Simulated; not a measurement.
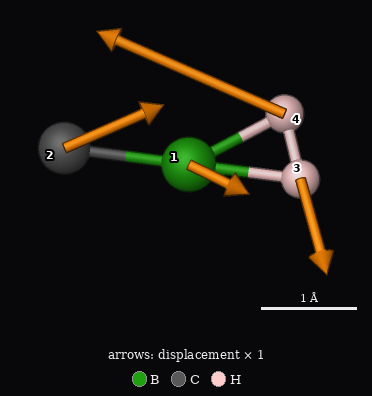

A relaxation of CH2B (charge −1). The starting structure is drawn; orange arrows show the displacements, at their true length. The two geometries are superimposed by the best rigid fit.

A ball-and-stick model, seen at a tilt.

Computed with RKS PBE-D4/def2-SVPD. (force threshold 0.03 eV/Å; at most 250 steps)

What happened in the run?

Answer. The largest move after the best rigid fit is that of H4, 2.19 Å. Largest moves by element: H 2.19 Å, C 1.16 Å, B 0.73 Å. Some distances before and after: H3–H4 0.735 → 3.633 Å, B1–H4 1.150 → 2.428 Å, C2–H4 2.349 → 1.089 Å, B1–H3 1.187 → 1.205 Å. New bonds form, among them: C2–H4 (2.35 → 1.09 Å). Bonds break, among them: B1–H4 (1.15 → 2.43 Å), H3–H4 (0.73 → 3.63 Å). After 24 accepted moves (25 points after the start) the energy has fallen by 465.6 kJ/mol. Largest force component: 6.6 eV/Å at the start, 0.0037 eV/Å at the end. The line search rejected the trial step at point 14 of the run, counted from 0.

Time and hardware: a run of the calculation behind this (4 atoms in its input) took 12 s on 2 threads of Intel Xeon Platinum 8375C. Launch command: `dft run in.yaml --threads 2 --pin off --events-out ev --progress --plain --max-ram 4352MiB`. The host was shared, so the time is rough. The program was a development build.
